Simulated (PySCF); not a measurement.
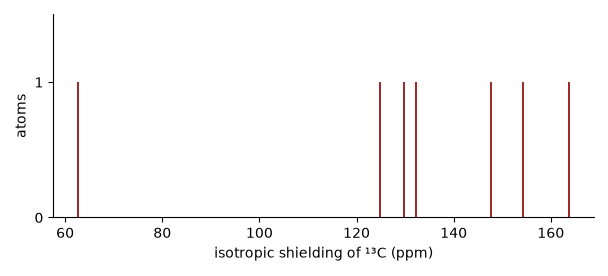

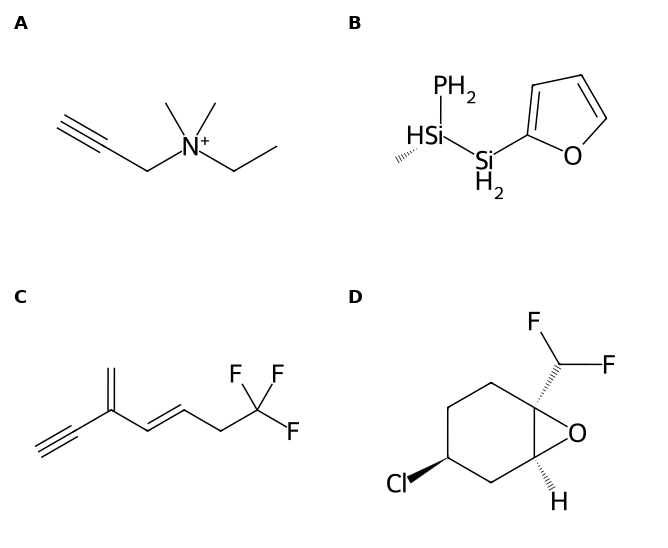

The sticks are computed shieldings of one of the molecules, for one fixed geometry (PBE0-D3(BJ)/def2-SVP) without averaging over rotations. Low shielding means a high chemical shift. Method: GIAO PBE0/pcSseg-1 NMR shielding, non-relativistic, IEF-PCM benzene (PySCF 2.14.0).

### Which molecule gives this pattern?

D, `FC(F)[C@@]12CC[C@H](Cl)C[C@@H]1O2`. Its 7 C atoms give lines at 62.6, 124.9, 129.8, 132.2, 147.7, 154.3, 163.8 ppm.

Run times: 4 timed runs behind this (PBE0/pcSseg-1 NMR shielding; inputs of 18 to 22 atoms) took 36 to 55 s of wall time each, on one thread of Arm Neoverse V1 or Arm Neoverse V2. The hosts were shared with other jobs.
